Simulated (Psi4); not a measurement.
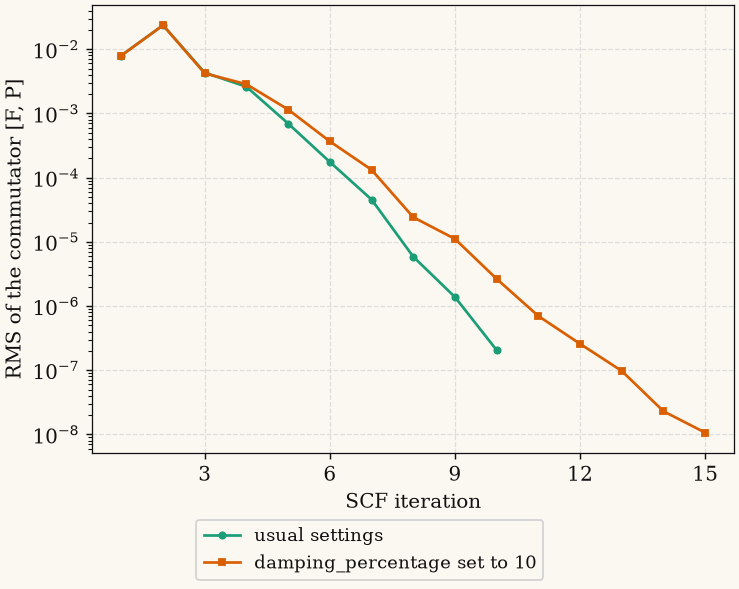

Two SCF runs that differ in one setting.
The run: C2H5O (SMILES [CH2-]OC) (charge −1), by Psi4 1.11, RKS B3LYP5, aug-cc-pVDZ-DK.

How did each SCF end?

Answer. “usual settings” converged in 10 iterations. “damping_percentage set to 10” converged in 15 iterations. Damping keeps part of the old density at each step, which slows an SCF that didn't need it. Both end at the same energy within 1 meV.

Of two timed runs behind this (inputs of 8 atoms), the shorter took 38 s of wall time and the longer 42 s, on one thread of Intel Xeon 6975P-C (Granite Rapids). The hosts were shared with other jobs.
